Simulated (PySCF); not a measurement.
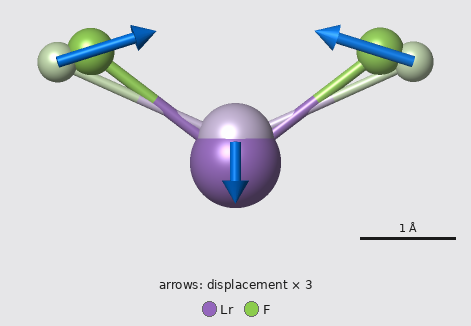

A relaxation of LrF2 (charge +1). The starting structure is drawn faded, the final one solid; blue arrows show the displacements, 3 times their true length. The two geometries are superimposed by the best rigid fit.

The picture is a ball-and-stick view, seen face on.

Method: RKS PBE0, Lr Stuttgart RSC 1997 with ECP60, F def2-SVP; non-relativistic Hamiltonian with scalar-relativistic core potentials; density fitting in PySCF.

Input
```
mol = gto.M(atom='''
Lr     0.00000     0.00000    -0.10648
F      1.87920    -0.00000     0.73452
F     -1.87920     0.00000     0.73452''',
    basis={'Lr': 'Stuttgart RSC 1997', 'F': 'def2-SVP'},
    ecp={'Lr': 'Stuttgart RSC 1997'},
    charge=1, spin=0)
mf = dft.RKS(mol, xc='PBE0')
mf.grids.atom_grid = (50, 194)  # f atoms: at least (60, 302), unpruned
mf = mf.density_fit()  # Lr AutoAux, F def2-universal-JKFIT
mf.conv_tol = 1e-08; mf.max_cycle = 55
mf.kernel(dm0)
# quasi-Newton relaxation in Cartesian coordinates to a largest gradient under 0.00045 Eh/bohr, steps kept in the point group
```

Command:
```bash
OMP_NUM_THREADS=2 python run.py
```

> What happened in the run?

The energy falls by 0.554 eV in 5 geometry steps. Largest force component: 2.4 eV/Å at the start, 0.0022 eV/Å at the end. The largest moves after the best rigid fit, 0.37 Å, are those of F2 and F3. By element the largest moves are F 0.37 Å, Lr 0.22 Å. Near-neighbour distances that change, for instance: Lr1–F2 2.059 → 1.925 Å. Bond angles that change, for instance: F2–Lr1–F3 131.8° → 105.3°.

Time and hardware: the PySCF run behind this (3 atoms in its input) took 29 s on 2 threads of Arm Neoverse V1. The host was shared, so the time is rough.
